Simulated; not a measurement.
System: CH₄ClGaO.

The calculation's input:

```
crystal:
  periodic: [false, false, false]
  atoms:
    - {symbol: Ga, position_ang: [-0.786321, -0.511274, 0.610127]}
    - {symbol: Cl, position_ang: [1.528155, -1.662966, 0.486146]}
    - {symbol: O, position_ang: [-1.021047, 0.016744, -1.105377]}
    - {symbol: C, position_ang: [0.001579, 0.872229, -0.540383]}
    - {symbol: H, position_ang: [1.205462, -0.317356, 0.276299]}
    - {symbol: H, position_ang: [-1.538104, -1.165219, 1.762372]}
    - {symbol: H, position_ang: [-0.321294, 1.901665, -0.368968]}
    - {symbol: H, position_ang: [0.931470, 0.866277, -1.120216]}
basis:
  gaussian: {orbitals: def2-TZVPP}
hamiltonian: {xc: pbe0, dispersion: d4}
output: {orbitals: {seedname: orbitals}}
```

Launched as:

```sh
dft run in.yaml --threads 4 --pin off --events-out ev --progress --plain --max-ram 9574MiB
```

A transition-state structure; geometry: PBE0-D4/def2-TZVP.

These are results of RKS PBE0-D4/def2-TZVPP, not measurements.

Predict the electron density and electron localisation function between the atoms.

Answer. C–O (1.45 Å): the density is about 1.9 e/Å³ at the midpoint; the ELF peaks at about 0.85 between the atoms (a polar covalent bond).
Ga–O (1.81 Å): ρ is about 0.88 e/Å³ halfway; the ELF peaks at about 0.80 in the valence shell of O, 0.5 Å from its nucleus, and is about 0.20 at the midpoint.
C–Ga (1.96 Å): ρ is about 0.69 e/Å³ halfway; the ELF peaks at about 0.75 in the valence shell of C, 0.7 Å from its nucleus, and is about 0.35 at the midpoint.

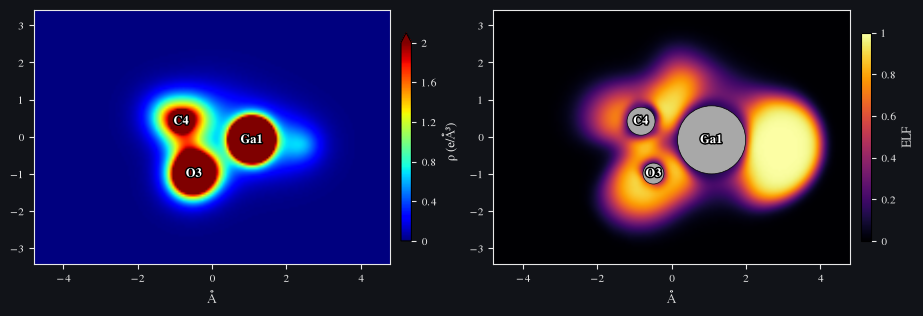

Computed electron density and electron localisation function on the plane of atoms Ga1, O3 and C4, in this order. Grey discs cover the atomic cores in the ELF map. 

Cost: a run of the PBE0-D4/def2-TZVPP calculation behind this (8 atoms in its input) took 3.7 s on 4 threads of Arm Neoverse V1. The host was shared, and the program was a development build.
